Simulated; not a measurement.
# YZn: a trial structure relaxed, part 2 of 3

Where does YZn go from the start given, tenorite type (C2/c, No. 15)?

DFT PBE, scalar-relativistic, plane waves, PAW. Earlier steps stand in the parts before.

## 3. Coarse relaxation

input.yaml

```yaml
crystal:
  lattice:
    - [3.2059942886, -2.3427708974, 0.0]
    - [3.2059942886, 2.3427708974, 0.0]
    - [-1.1636916648, 0.0, 6.9242275691]
  atoms:
    - { symbol: "Y", position: [0.0, 0.5, 0.0] }
    - { symbol: "Y", position: [0.5, 0.0, 0.5] }
    - { symbol: Zn, position: [0.5816, 0.4184, 0.25] }
    - { symbol: Zn, position: [0.4184, 0.5816, 0.75] }
basis:
  ecutwfc: 420
kpoints:
  mp_grid: { grid: [4, 4, 4] }
hamiltonian:
  xc: pbe
scf:
  occupations: { method: gaussian, width: 0.1 }
  lower_state_search: "off"
output:
  forces: true
  stress: true
  eigenvalues: true
relax:
  adjacent_minimum: "off"
  f_tol: 0.04
  max_steps: 70
  cell: { stress_tol: 0.4 }
```

Command:

```console
> dft run input.yaml --threads 1 --pin off --max-ram 2560MiB --backend cpu --events-out ev --progress --plain --runs-dir out
```

The program printed:

```text
Warning: RAYON_NUM_THREADS=1 ignored (pool sized by the plan → 1); use --threads N
Engine: dft, aarch64-unknown-linux-gnu
Pseudopotentials: kind: paw
Pseudopotential: Y, paw, valence charge 11, recommended cutoff 420 eV (normal), Y.paw
Pseudopotential: Zn, paw, valence charge 12, recommended cutoff 420 eV (normal), Zn.paw
Functional definition: PBE
  parameter kappa = 0.804
  parameter beta = 0.06672455060314922
  exchange = pbe_x(kappa = kappa, mu = beta*pi^2/3)
  correlation = pbe_c(beta = beta)
Crystal: 4 atoms, lattice volume = 104.015 Å³
Basis set: ecut = 420 eV, 2041 PW (Γ), exchange–correlation on 54×54×96 points (8 copies of the dense FFT grid, shifted against one another)
Bands: 28, of which v1, the nominal top of the filled ones, is band 23 counted from 1 (22 counted from 0)
Symmetry: 4 space group operations
Space group: C2/c (ITA 15), of the structure as read, at distance tolerance 4.7e-5 Å
k-points: 24 of 64
Non-local potential: Y, projectors of the file, l = 0: 3, l = 1: 2, l = 2: 2, l = 3: 1
Non-local potential: Zn, projectors of the file, l = 0: 2, l = 1: 2, l = 2: 3, l = 3: 1
PAW form: soft (Blöchl's): semilocal exchange-correlation on the pseudo side does not see the compensation charge
PAW one-centre angular grid: Y, 590 points (default); XC on 64 Gauss nodes
PAW one-centre angular grid: Zn, 590 points (default); XC on 64 Gauss nodes
Initial density: superposition of atomic densities (neutral atoms: chi_scale 0, normalization atom), corrected by the library's trained network
Initial wavefunctions: pseudopotential atomic-orbital guess
Functional: x = pbe(κ = 0.804, μ = 0.2195149727645171), c = pbe(β = 0.06672455060314922)
SCF iter   1: F=—  HF=-14334.021295 eV  |F-HF|=—  |Δ(HF+E_count)|=         —  Δρ=2.85e-3  dr2=1.16e-2  ethr=1.77e-3  ⟨swp⟩=5.5  Hψ=2987  notcnv=0
preconditioner: auto → Kerker (q_TF=auto, 2.381 Å⁻¹)  [metal: Δε(μ)=0.036 eV  Ē_g=12.065 eV  σ=0.100 eV  W_gap=0.20  n_scr=26 (ndim 8)  ℏωp=23.6 eV  f_vac=0.000  D(μ)=5.16/eV (n_scr^D=42)]
SCF iter   2: F=—  HF=-14334.019819 eV  |F-HF|=—  |Δ(HF+E_count)|=   1.48e-3  Δρ=1.77e-3  dr2=5.22e-3  ethr=2.52e-5  ⟨swp⟩=1.1  Hψ=880  notcnv=0
SCF iter   3: F=—  HF=-14334.019697 eV  |F-HF|=—  |Δ(HF+E_count)|=   1.22e-4  Δρ=1.50e-3  dr2=1.55e-3  ethr=1.14e-5  ⟨swp⟩=2.0  Hψ=1029  notcnv=0
SCF iter   4: F=—  HF=-14334.018844 eV  |F-HF|=—  |Δ(HF+E_count)|=   8.53e-4  Δρ=2.87e-4  dr2=9.06e-5  ethr=3.37e-6  ⟨swp⟩=2.0  Hψ=946  notcnv=0
SCF iter   5: F=—  HF=-14334.018854 eV  |F-HF|=—  |Δ(HF+E_count)|=   9.92e-6  Δρ=1.00e-4  dr2=7.88e-6  ethr=1.97e-7  ⟨swp⟩=2.0  Hψ=781  notcnv=0
SCF iter   6: F=—  HF=-14334.018853 eV  |F-HF|=—  |Δ(HF+E_count)|=   5.03e-7  Δρ=2.51e-5  dr2=7.37e-7  ethr=1.71e-8  ⟨swp⟩=2.0  Hψ=908  notcnv=0
SCF iter   7: F=-14334.018853 eV  HF=-14334.018853 eV  |F-HF|=6.02e-10  |Δ(HF+E_count)|=   1.65e-7  Δρ=4.65e-6  dr2=2.69e-8  ethr=2.17e-10  ⟨swp⟩=3.8  Hψ=2597  notcnv=0
SCF 1 converged in 7 iterations: F = -14334.018853 eV  dr2 = 2.69e-8
relax step   1: F+E_penalty+E_count = -14334.01885339 eV  Δ(F+E_penalty+E_count) = +0.000e0 eV  max|allowed force component| = 9.074e-1 eV/Å  Δτ_max = 0.0000 Å  P = +5.919 GPa  Ω = 104.015 Å³  (7 SCF iters, dr2 threshold 1.00e-7 eV, accepted)
Crystal: 4 atoms, lattice volume = 109.737 Å³
Basis set: ecut = 420 eV, 2139 PW (Γ), exchange–correlation on 54×54×96 points (8 copies of the dense FFT grid, shifted against one another)
Initial density: handed on by an earlier stage of this run
Initial wavefunctions: those handed on with the density
iter 1 solved again at ethr=2.32e-4 eV; its pass at ethr=3.10e-3 eV (dr2=1.07e-1 eV) is discarded
SCF iter   1: F=—  HF=-14334.630402 eV  |F-HF|=—  |Δ(HF+E_count)|=         —  Δρ=1.10e-2  dr2=1.07e-1  ethr=2.32e-4  ⟨swp⟩=1.0  Hψ=4396  notcnv=0
preconditioner: auto → Kerker (q_TF=auto, 2.360 Å⁻¹)  [metal: Δε(μ)=0.004 eV  Ē_g=7.096 eV  σ=0.100 eV  W_gap=0.02  n_scr=28 (ndim 8)  ℏωp=19.4 eV  f_vac=0.000  D(μ)=6.16/eV (n_scr^D=52)]
SCF iter   2: F=—  HF=-14334.597159 eV  |F-HF|=—  |Δ(HF+E_count)|=   3.32e-2  Δρ=5.37e-3  dr2=2.63e-2  ethr=2.32e-4  ⟨swp⟩=2.0  Hψ=1096  notcnv=0
SCF iter   3: F=—  HF=-14334.589838 eV  |F-HF|=—  |Δ(HF+E_count)|=   7.32e-3  Δρ=3.06e-3  dr2=7.52e-3  ethr=5.73e-5  ⟨swp⟩=2.0  Hψ=1098  notcnv=0
SCF iter   4: F=—  HF=-14334.586626 eV  |F-HF|=—  |Δ(HF+E_count)|=   3.21e-3  Δρ=7.74e-4  dr2=7.34e-4  ethr=1.63e-5  ⟨swp⟩=2.0  Hψ=1139  notcnv=0
SCF iter   5: F=—  HF=-14334.586771 eV  |F-HF|=—  |Δ(HF+E_count)|=   1.44e-4  Δρ=1.92e-4  dr2=6.85e-5  ethr=1.60e-6  ⟨swp⟩=2.7  Hψ=1161  notcnv=0
SCF iter   6: F=—  HF=-14334.586775 eV  |F-HF|=—  |Δ(HF+E_count)|=   4.45e-6  Δρ=4.15e-5  dr2=2.15e-6  ethr=1.49e-7  ⟨swp⟩=2.5  Hψ=1095  notcnv=0
SCF iter   7: F=—  HF=-14334.586776 eV  |F-HF|=—  |Δ(HF+E_count)|=   7.76e-7  Δρ=2.41e-5  dr2=4.23e-7  ethr=8.70e-10  ⟨swp⟩=8.1  Hψ=3515  notcnv=0
SCF iter   8: F=-14334.586776 eV  HF=-14334.586776 eV  |F-HF|=4.19e-9  |Δ(HF+E_count)|=   3.99e-8  Δρ=2.97e-6  dr2=6.94e-9  ethr=8.70e-10  ⟨swp⟩=4.9  Hψ=2353  notcnv=0
SCF 2 converged in 8 iterations: F = -14334.586776 eV  dr2 = 6.94e-9
relax step   2: F+E_penalty+E_count = -14334.58677572 eV  Δ(F+E_penalty+E_count) = -5.679e-1 eV  max|allowed force component| = 7.332e-1 eV/Å  Δτ_max = 0.1304 Å  P = +1.380 GPa  Ω = 109.737 Å³  energy of the carried Pulay correction = -8.454e-4 eV  (8 SCF iters, dr2 threshold 4.00e-7 eV, accepted)
Crystal: 4 atoms, lattice volume = 108.774 Å³
Basis set: ecut = 420 eV, 2141 PW (Γ), exchange–correlation on 54×54×96 points (8 copies of the dense FFT grid, shifted against one another)
iter 1 solved again at ethr=3.29e-4 eV; its pass at ethr=3.10e-3 eV (dr2=1.51e-1 eV) is discarded
SCF iter   1: F=—  HF=-14335.184208 eV  |F-HF|=—  |Δ(HF+E_count)|=         —  Δρ=1.35e-2  dr2=1.52e-1  ethr=3.29e-4  ⟨swp⟩=1.1  Hψ=4711  notcnv=0
preconditioner: auto → Kerker (q_TF=auto, 2.364 Å⁻¹)  [metal: Δε(μ)=0.021 eV  Ē_g=11.848 eV  σ=0.100 eV  W_gap=0.12  n_scr=28 (ndim 8)  ℏωp=23.1 eV  f_vac=0.000  D(μ)=5.93/eV (n_scr^D=52)]
SCF iter   2: F=—  HF=-14335.135176 eV  |F-HF|=—  |Δ(HF+E_count)|=   4.90e-2  Δρ=6.64e-3  dr2=4.12e-2  ethr=3.29e-4  ⟨swp⟩=2.1  Hψ=1036  notcnv=0
SCF iter   3: F=—  HF=-14335.124717 eV  |F-HF|=—  |Δ(HF+E_count)|=   1.05e-2  Δρ=3.21e-3  dr2=7.36e-3  ethr=8.96e-5  ⟨swp⟩=2.3  Hψ=1182  notcnv=0
SCF iter   4: F=—  HF=-14335.120854 eV  |F-HF|=—  |Δ(HF+E_count)|=   3.86e-3  Δρ=9.93e-4  dr2=1.04e-3  ethr=1.60e-5  ⟨swp⟩=3.0  Hψ=1501  notcnv=0
SCF iter   5: F=—  HF=-14335.120964 eV  |F-HF|=—  |Δ(HF+E_count)|=   1.10e-4  Δρ=1.98e-4  dr2=7.26e-5  ethr=2.26e-6  ⟨swp⟩=2.0  Hψ=1017  notcnv=0
SCF iter   6: F=—  HF=-14335.120981 eV  |F-HF|=—  |Δ(HF+E_count)|=   1.67e-5  Δρ=7.13e-5  dr2=5.51e-6  ethr=1.58e-7  ⟨swp⟩=2.1  Hψ=1178  notcnv=0
SCF iter   7: F=-14335.120980 eV  HF=-14335.120980 eV  |F-HF|=5.97e-9  |Δ(HF+E_count)|=   4.80e-7  Δρ=1.24e-5  dr2=2.21e-7  ethr=8.70e-10  ⟨swp⟩=7.5  Hψ=4193  notcnv=0
SCF 3 converged in 7 iterations: F = -14335.120980 eV  dr2 = 2.21e-7
relax step   3: F+E_penalty+E_count = -14335.12098017 eV  Δ(F+E_penalty+E_count) = -5.342e-1 eV  max|allowed force component| = 6.844e-1 eV/Å  Δτ_max = 0.1960 Å  P = -0.115 GPa  Ω = 108.774 Å³  energy of the carried Pulay correction = -7.064e-4 eV  (7 SCF iters, dr2 threshold 4.00e-7 eV, accepted)
[... from here on, the SCF cycles and remarks between the steps are left out ...]
relax step   4: F+E_penalty+E_count = -14335.53255546 eV  Δ(F+E_penalty+E_count) = -4.116e-1 eV  max|allowed force component| = 5.178e-1 eV/Å  Δτ_max = 0.1953 Å  P = -0.347 GPa  Ω = 105.812 Å³  energy of the carried Pulay correction = -2.705e-4 eV  (7 SCF iters, dr2 threshold 4.00e-7 eV, accepted)
relax step   5: F+E_penalty+E_count = -14335.71347953 eV  Δ(F+E_penalty+E_count) = -1.809e-1 eV  max|allowed force component| = 1.860e-1 eV/Å  Δτ_max = 0.1932 Å  P = +0.501 GPa  Ω = 102.721 Å³  energy of the carried Pulay correction = +1.976e-4 eV  (7 SCF iters, dr2 threshold 4.00e-7 eV, accepted)
relax step   6: F+E_penalty+E_count = -14335.73572371 eV  Δ(F+E_penalty+E_count) = -2.224e-2 eV  max|allowed force component| = 1.008e-1 eV/Å  Δτ_max = 0.0341 Å  P = +0.174 GPa  Ω = 103.337 Å³  energy of the carried Pulay correction = +1.032e-4 eV  (7 SCF iters, dr2 threshold 4.00e-7 eV, accepted)
relax step   7: F+E_penalty+E_count = -14335.77857375 eV  Δ(F+E_penalty+E_count) = -4.285e-2 eV  max|allowed force component| = 1.183e-1 eV/Å  Δτ_max = 0.0856 Å  P = -0.487 GPa  Ω = 104.319 Å³  energy of the carried Pulay correction = -4.615e-5 eV  (7 SCF iters, dr2 threshold 4.00e-7 eV, accepted)
relax step   8: F+E_penalty+E_count = -14335.79744678 eV  Δ(F+E_penalty+E_count) = -1.887e-2 eV  max|allowed force component| = 8.932e-2 eV/Å  Δτ_max = 0.0077 Å  P = -1.029 GPa  Ω = 104.955 Å³  energy of the carried Pulay correction = -1.421e-4 eV  (8 SCF iters, dr2 threshold 4.00e-7 eV, accepted)
relax step   9: F+E_penalty+E_count = -14335.82861025 eV  Δ(F+E_penalty+E_count) = -3.116e-2 eV  max|allowed force component| = 4.425e-2 eV/Å  Δτ_max = 0.0217 Å  P = -0.076 GPa  Ω = 102.209 Å³  energy of the carried Pulay correction = +2.765e-4 eV  (7 SCF iters, dr2 threshold 4.00e-7 eV, accepted)
relax step  10: F+E_penalty+E_count = -14335.84540133 eV  Δ(F+E_penalty+E_count) = -1.679e-2 eV  max|allowed force component| = 4.487e-2 eV/Å  Δτ_max = 0.0013 Å  P = -1.334 GPa  Ω = 102.556 Å³  energy of the carried Pulay correction = +2.230e-4 eV  (7 SCF iters, dr2 threshold 4.00e-7 eV, accepted)
relax step  11: F+E_penalty+E_count = -14335.97022517 eV  Δ(F+E_penalty+E_count) = -1.248e-1 eV  max|allowed force component| = 1.901e-2 eV/Å  Δτ_max = 0.0197 Å  P = -0.491 GPa  Ω = 97.788 Å³  energy of the carried Pulay correction = +9.743e-4 eV  (7 SCF iters, dr2 threshold 4.00e-7 eV, accepted)
relax step  12: F+E_penalty+E_count = -14336.17796530 eV  Δ(F+E_penalty+E_count) = -2.077e-1 eV  max|allowed force component| = 8.571e-3 eV/Å  Δτ_max = 0.0029 Å  P = -0.324 GPa  Ω = 94.591 Å³  energy of the carried Pulay correction = +1.498e-3 eV  (6 SCF iters, dr2 threshold 4.00e-7 eV, accepted)
relax step  13: F+E_penalty+E_count = -14336.42678132 eV  Δ(F+E_penalty+E_count) = -2.488e-1 eV  max|allowed force component| = 4.595e-3 eV/Å  Δτ_max = 0.0009 Å  P = +0.312 GPa  Ω = 91.089 Å³  energy of the carried Pulay correction = +2.092e-3 eV  (6 SCF iters, dr2 threshold 4.00e-7 eV, accepted)
relax step  14: F+E_penalty+E_count = -14336.60087056 eV  Δ(F+E_penalty+E_count) = -1.741e-1 eV  max|allowed force component| = 5.063e-3 eV/Å  Δτ_max = 0.0003 Å  P = +1.642 GPa  Ω = 87.673 Å³  energy of the carried Pulay correction = +2.693e-3 eV  (7 SCF iters, dr2 threshold 4.00e-7 eV, accepted)
relax step  15: F+E_penalty+E_count = -14336.63115320 eV  Δ(F+E_penalty+E_count) = -3.028e-2 eV  max|allowed force component| = 2.642e-2 eV/Å  Δτ_max = 0.0098 Å  P = -0.945 GPa  Ω = 89.485 Å³  energy of the carried Pulay correction = +2.371e-3 eV  (8 SCF iters, dr2 threshold 4.00e-7 eV, accepted)
relax step  16: F+E_penalty+E_count = -14336.63894981 eV  Δ(F+E_penalty+E_count) = -7.797e-3 eV  max|allowed force component| = 2.060e-4 eV/Å  Δτ_max = 0.0084 Å  P = +0.201 GPa  Ω = 88.675 Å³  energy of the carried Pulay correction = +2.514e-3 eV  (6 SCF iters, dr2 threshold 4.00e-7 eV, accepted)
relax step  17: F+E_penalty+E_count = -14336.63934513 eV  Δ(F+E_penalty+E_count) = -3.953e-4 eV  max|allowed force component| = 2.100e-4 eV/Å  Δτ_max = 0.0001 Å  P = +0.010 GPa  Ω = 88.788 Å³  energy of the carried Pulay correction = +2.494e-3 eV  (5 SCF iters, dr2 threshold 4.00e-7 eV, accepted)
relax step  18: F+E_penalty+E_count = -14336.81138603 eV  Δ(F+E_penalty+E_count) = -1.720e-1 eV  max|allowed force component| = 2.162e-4 eV/Å  Δτ_max = 0.0000 Å  P = +2.291 GPa  Ω = 88.788 Å³  stress off target by 5.93e0 GPa  SCF on the basis re-selected at this cell (its energy is not comparable with the rows above)  (7 SCF iters)
relax step  19: F+E_penalty+E_count = -14336.87297493 eV  Δ(F+E_penalty+E_count) = -6.159e-2 eV  max|allowed force component| = 1.198e-2 eV/Å  Δτ_max = 0.0035 Å  P = +0.998 GPa  Ω = 90.348 Å³  energy of the carried Pulay correction = -3.086e-4 eV  (6 SCF iters, dr2 threshold 4.00e-7 eV, accepted)
relax step  20: F+E_penalty+E_count = -14336.89002121 eV  Δ(F+E_penalty+E_count) = -1.705e-2 eV  max|allowed force component| = 4.860e-3 eV/Å  Δτ_max = 0.0020 Å  P = +0.044 GPa  Ω = 91.734 Å³  energy of the carried Pulay correction = -5.794e-4 eV  (6 SCF iters, dr2 threshold 4.00e-7 eV, accepted)
relax step  21: F+E_penalty+E_count = -14336.89134274 eV  Δ(F+E_penalty+E_count) = -1.322e-3 eV  max|allowed force component| = 7.466e-4 eV/Å  Δτ_max = 0.0012 Å  P = +0.011 GPa  Ω = 91.783 Å³  energy of the carried Pulay correction = -5.880e-4 eV  (4 SCF iters, dr2 threshold 4.00e-7 eV, accepted)
iter 1 solved again at ethr=4.47e-8 eV; its pass at ethr=3.10e-3 eV (dr2=2.05e-5 eV) is discarded
SCF iter   1: F=—  HF=-14336.891268 eV  |F-HF|=—  |Δ(HF+E_count)|=         —  Δρ=4.41e-4  dr2=4.20e-6  ethr=4.47e-8  ⟨swp⟩=3.0  Hψ=4529  notcnv=0
preconditioner: auto → Kerker (q_TF=auto, 2.432 Å⁻¹)  [metal: Δε(μ)=0.016 eV  Ē_g=11.854 eV  σ=0.100 eV  W_gap=0.09  n_scr=14 (ndim 8)  ℏωp=25.1 eV  f_vac=0.000  D(μ)=4.66/eV (n_scr^D=50)]
SCF iter   2: F=—  HF=-14336.891842 eV  |F-HF|=—  |Δ(HF+E_count)|=   5.74e-4  Δρ=2.26e-4  dr2=1.56e-6  ethr=9.14e-9  ⟨swp⟩=2.0  Hψ=913  notcnv=0
SCF iter   3: F=—  HF=-14336.892026 eV  |F-HF|=—  |Δ(HF+E_count)|=   1.84e-4  Δρ=5.98e-5  dr2=2.76e-7  ethr=3.40e-9  ⟨swp⟩=2.0  Hψ=987  notcnv=0
SCF iter   4: F=—  HF=-14336.892038 eV  |F-HF|=—  |Δ(HF+E_count)|=   1.21e-5  Δρ=3.18e-6  dr2=1.03e-8  ethr=5.99e-10  ⟨swp⟩=2.0  Hψ=987  notcnv=0
SCF iter   5: F=-14336.892038 eV  HF=-14336.892038 eV  |F-HF|=4.75e-10  |Δ(HF+E_count)|=   8.14e-9  Δρ=1.44e-6  dr2=1.46e-9  ethr=5.57e-12  ⟨swp⟩=4.5  Hψ=2436  notcnv=0
SCF 22 converged in 5 iterations: F = -14336.892038 eV  dr2 = 1.46e-9
relax step  22: F+E_penalty+E_count = -14336.89203817 eV  Δ(F+E_penalty+E_count) = -6.954e-4 eV  max|allowed force component| = 9.192e-4 eV/Å  Δτ_max = 0.0000 Å  P = +0.014 GPa  Ω = 91.783 Å³  stress off target by 9.08e-2 GPa  SCF on the basis re-selected at this cell (its energy is not comparable with the rows above)  (5 SCF iters)
basis re-selected at this cell: Δ(F+E_penalty+E_count) = -6.954e-4 eV, ΔP = +0.003 GPa vs the last step (what re-selecting the basis moved, of the pressure what is left beyond the Pulay correction that the steps carried, after the strain that the cell walked since its last selection, with what the two solves' SCF thresholds leave and, on support functions, any second-order correction that the steps lacked; it is no measure of the basis error at this ecutwfc). This SCF's stress stands 9.08e-2 GPa from its target on what of the cell is left free (relax.cell.stress_tol is 4.00e-1 GPa) and its largest allowed force component is 9.19e-4 eV/Å (relax.f_tol is 4.00e-2 eV/Å): within both
SCF converged after 5 iterations
Free energy (F): -14336.892038 eV
Harris-Foulkes:  -14336.892038 eV  (|F-HF|=4.75e-10)
Internal energy: -14336.868760 eV  (E = F + TS)
E sigma→0 (E₀):  -14336.880399 eV
Entropy (-TS):   -0.023278 eV (-5.820 meV/atom)
Fermi energy:    10.238307 eV
--- Per-component energies (eV) ---
  E_band       = -132.016264
  E_kinetic    = 871.850780
  E_local      = -4527.412052  (includes V_loc(G=0)·N_el)
  E_nonlocal   = 1315.793089
  E_hartree    = 1797.398824
  E_xc         = -622.967844
  E_vxc        = -504.325950  (∫ρ·V_xc dr)
  E_paw        = -9295.961430  (= ΣΔE_a)
  E_vpaw       = -882.721292  (= ΣTr[D̂ρ^β])
  E_aug_tail   = -0.000718  (compensation charges beyond the density's cutoff)
  E_ewald      = -3875.569409
  E_smearing   = -0.023278  (= −TS)
  E_closure    = 0.000000  (closes the sum)
  Σ components = -14336.892038   (vs F -14336.892038, Δ=0.00e0)
--- Forces (eV/Å), atoms counted from 1 ---
  atom   1  Y      0.00000000     0.00000000     0.00000000
  atom   2  Y      0.00000000     0.00000000     0.00000000
  atom   3  Zn     0.00000000    -0.00091924     0.00000000
  atom   4  Zn     0.00000000     0.00091924    -0.00000000
  max |Σ_I F_I| component: 0.00e0 eV/Å
--- Stress (GPa, compression-positive) ---
        0.080509       0.000000      -0.035140
        0.000000      -0.009487       0.000000
       -0.035140       0.000000      -0.028878
  P = ⅓ Tr σ = 0.0140 GPa (0.140 kbar)
--- Band table (eV; the first three rows and the last of 24) ---
  k-point 0: bands = ["-32.5098", "-32.4430", "-12.6051", "-12.6044", "-12.6042", "-12.3676", "-12.3673", "-12.3671", "3.3093", "3.3093", "3.3315", "3.4049", "3.4053", "3.4056", "3.4996", "3.5011", "3.5016", "3.6379", "3.6381", "8.4441", "8.4453", "8.4495", "9.8417", "10.2468", "10.2470", "14.4660", "14.4693", "14.4697"]
  k-point 1: bands = ["-32.4998", "-32.4526", "-12.5778", "-12.5720", "-12.5720", "-12.4137", "-12.4047", "-12.4044", "3.3635", "3.3636", "3.3772", "3.4127", "3.4133", "3.4823", "3.4833", "3.4842", "3.5866", "3.5868", "4.0067", "7.0833", "8.9670", "8.9712", "10.3067", "10.3083", "11.9540", "12.1651", "13.2418", "13.2420"]
  k-point 2: bands = ["-32.4760", "-32.4760", "-12.5055", "-12.5055", "-12.4907", "-12.4907", "-12.4906", "-12.4906", "3.4156", "3.4156", "3.4433", "3.4433", "3.4442", "3.4442", "3.4775", "3.4775", "3.4777", "3.4777", "5.5545", "5.5545", "10.0665", "10.0665", "10.0710", "10.0710", "11.2309", "11.2309", "12.3780", "12.3780"]
  k-point 23: bands = ["-32.4760", "-32.4760", "-12.5056", "-12.5056", "-12.4908", "-12.4908", "-12.4906", "-12.4906", "3.4143", "3.4143", "3.4442", "3.4442", "3.4445", "3.4445", "3.4777", "3.4777", "3.4778", "3.4778", "5.5598", "5.5598", "10.0660", "10.0660", "10.0667", "10.0667", "11.2219", "11.2219", "12.3813", "12.3813"]
--- Relaxed structure (20 steps of the walk, 20 accepted, 2 SCFs on fresh bases) ---
  F+E_penalty+E_count = -14336.89203817 eV   max|allowed force component| = 9.192e-4 eV/Å   (the final SCF, on the basis selected at the relaxed cell)
  cell:  # Å, volume = 91.7829 Å³
    - [4.359937152554623, -2.532425101963264, -0.42583061023478647]
    - [4.359937152554623, 2.532425101963264, -0.4258306102347869]
    - [-2.502241068600651, -5.603201484862806e-16, 4.400769957169003]
  atoms:
    - { symbol: Y, position: [1.734723475976807e-18, 0.49999999999999994, 0.0] }
    - { symbol: Y, position: [0.5, 5.551115123125783e-17, 0.5] }
    - { symbol: Zn, position: [0.7499392303674867, 0.25006076963251345, 0.25] }
    - { symbol: Zn, position: [0.2500607696325135, 0.7499392303674867, 0.75] }
```

Run time: 2.1 min. Hardware: 1 thread of Arm Neoverse V1, shared host; peak memory 0.39 GiB.

Relaxation path:

| step | energy from step 1 (eV/cell) | largest force component (eV/Å) | pressure (GPa) | volume (Å³) |
| --- | --- | --- | --- | --- |
| 1 | 0.0000 | 0.9074 | 5.92 | 104.01 |
| 2 | -0.5679 | 0.7332 | 1.38 | 109.74 |
| 3 | -1.1021 | 0.6844 | -0.11 | 108.77 |
| 4 | -1.5137 | 0.5178 | -0.35 | 105.81 |
| 5 | -1.6946 | 0.1860 | 0.50 | 102.72 |
| 6 | -1.7169 | 0.1008 | 0.17 | 103.34 |
| 7 | -1.7597 | 0.1183 | -0.49 | 104.32 |
| 8 | -1.7786 | 0.0893 | -1.03 | 104.95 |
| 9 | -1.8098 | 0.0443 | -0.08 | 102.21 |
| 10 | -1.8265 | 0.0449 | -1.33 | 102.56 |
| 11 | -1.9514 | 0.0190 | -0.49 | 97.79 |
| 12 | -2.1591 | 0.0086 | -0.32 | 94.59 |
| 13 | -2.4079 | 0.0046 | 0.31 | 91.09 |
| 14 | -2.5820 | 0.0051 | 1.64 | 87.67 |
| 15 | -2.6123 | 0.0264 | -0.94 | 89.49 |
| 16 | -2.6201 | 0.0002 | 0.20 | 88.68 |
| 17 | -2.6205 | 0.0002 | 0.01 | 88.79 |
| 18 | -2.7925 | 0.0002 | 2.29 | 88.79 |
| 19 | -2.8541 | 0.0120 | 1.00 | 90.35 |
| 20 | -2.8712 | 0.0049 | 0.04 | 91.73 |
| 21 | -2.8725 | 0.0007 | 0.01 | 91.78 |
| 22 | -2.8732 | 0.0009 | 0.01 | 91.78 |

Step 1 is the start. Steps 18, 22 each repeat the geometry before them on a plane-wave basis chosen anew, so the energy can jump there without any move.

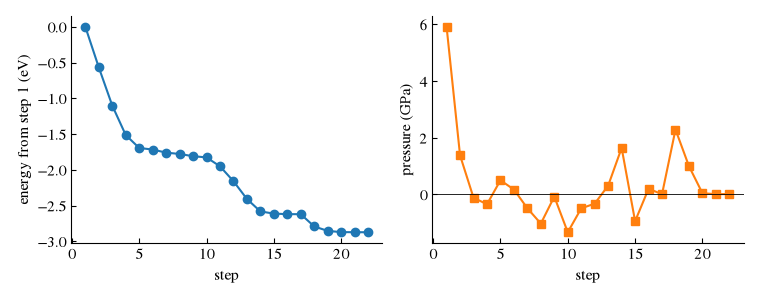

Energy and pressure along the relaxation.

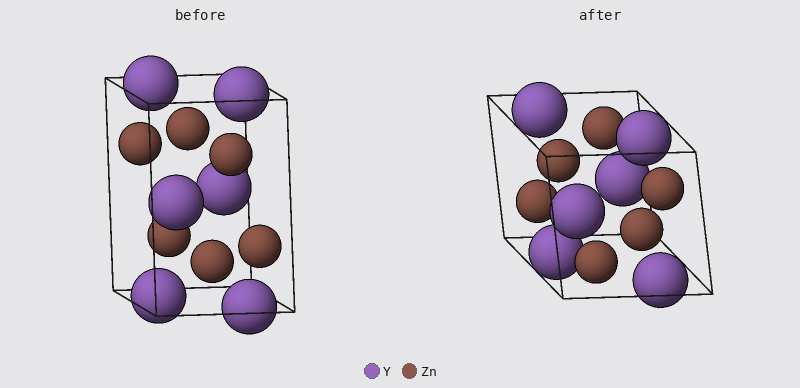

The structure before (left) and after (right) the relaxation, drawn at the same scale.

Lengths and angles in the start's conventional setting:

|  | before | after | change |
| --- | --- | --- | --- |
| a (Å) | 6.412 | 8.761 | +36.6 % |
| b (Å) | 4.686 | 5.065 | +8.1 % |
| c (Å) | 7.021 | 5.062 | -27.9 % |
| β (°) | 99.54 | 125.20 | +25.8 % |
| volume (Å³/atom) | 26.00 | 22.95 | -11.8 % |
| shortest distance (Å) | 2.671 | 3.098 | +16.0 % |
| space group (0.01 Å) | C2/c | Pm-3m | changed |

(Part 2 of 3 ends here.)
